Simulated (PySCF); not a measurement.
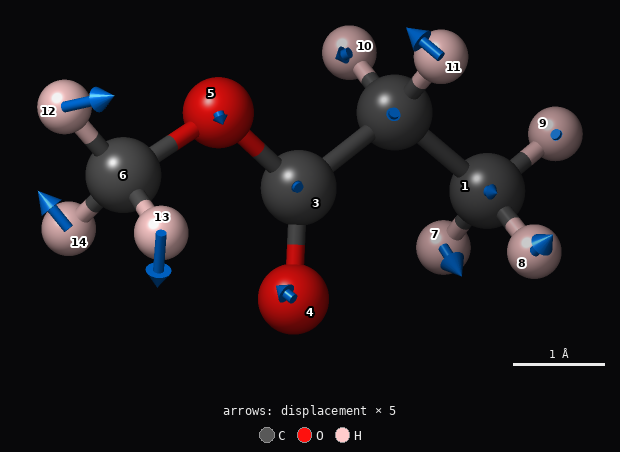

This is a relaxation of C$_{4}$H$_{8}$O$_{2}$. The starting structure is drawn; blue arrows show the displacements, 5 times their true length. The two geometries are superimposed by the best rigid fit.

Style: ball-and-stick. Shown at a tilt.

The start comes from MMFF94s.

Level of theory: PBE0-D3(BJ)/def2-SVP geometry optimisation, gas phase (PySCF). 

Question: Atoms of which element are displaced furthest, and by how much?

Answer: Hydrogen: up to 0.15 Å, against 0.06 Å for oxygen.

Question: What did the optimiser do to the structure, and how much energy did it gain?

Answer: Over 9 geometry steps the energy falls by 1.81 kcal/mol. The largest force component goes from 1.7 to 0.019 eV/Å. The largest move after the best rigid fit is that of an H atom, 0.15 Å. By element the largest moves are H 0.15 Å, O 0.06 Å, C 0.03 Å. Among the contacts that change: C–O 1.364 → 1.340 Å, C–O 1.223 → 1.203 Å, C–O 1.428 → 1.416 Å, C–H 1.094 → 1.099 Å. Bond angles that change, for instance: H–C–H 109.1° → 104.9°, H–C–H 110.8° → 108.1°, C–C–H 109.3° → 111.7°.

The PBE0-D3(BJ)/def2-SVP geometry optimisation behind this (14 atoms in its input) took 51 s on one thread (processor not recorded).
